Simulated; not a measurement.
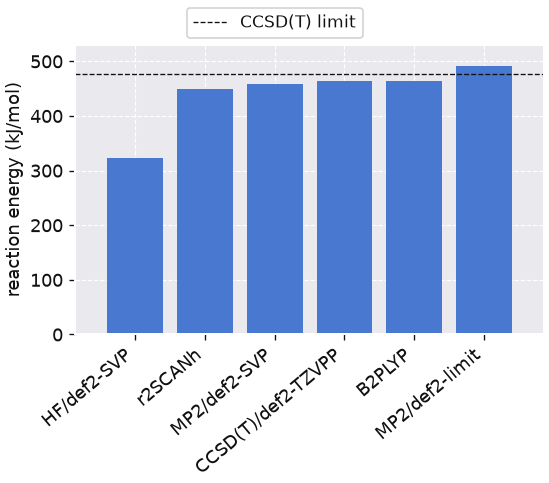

Electronic reaction energy of C₃H₁₁AlS ([CH3][Al-]([CH3])([CH3])[SH2+]) → CH₂ ([CH2]) [triplet] + C₂H₉AlS ([CH3][AlH-]([CH3])[SH2+]) (SMILES in brackets) at several levels (functionals in def2-TZVPP unless a basis is named), isolated molecules at PBE0-D4 triple-zeta geometries, minima by their frequencies, no zero-point or thermal terms. The line is frozen-core CCSD(T) at the basis limit (MP2 extrapolated from triple and quadruple zeta, plus CCSD(T) less MP2 in a smaller set). B2PLYP holds a correlation term that converges slowly with the basis, so part of the distance to the limit is basis error. No dispersion term is added to B2PLYP. The distance of HF/def2-SVP, MP2/def2-SVP and CCSD(T)/def2-TZVPP to the limit includes basis error. The limit lies 12.3 kJ/mol from CCSD(T)/def2-TZVPP, so the line itself is uncertain by a part of that.

> What range do the values span, the line included?

From 322.0 kJ/mol (HF/def2-SVP) to 491.0 kJ/mol (MP2/def2-limit).

> Give the values.

| level | kJ/mol | less CCSD(T) limit |
| --- | --- | --- |
| HF/def2-SVP | 322.0 | −153.9 |
| r2SCANh | 449.9 | −25.9 |
| MP2/def2-SVP | 458.9 | −17.0 |
| CCSD(T)/def2-TZVPP | 463.5 | −12.3 |
| B2PLYP | 464.5 | −11.4 |
| MP2/def2-limit | 491.0 | 15.1 |
| CCSD(T) limit | 475.9 | 0.0 |

Caveats: other spin states of the triplet species weren't compared here.
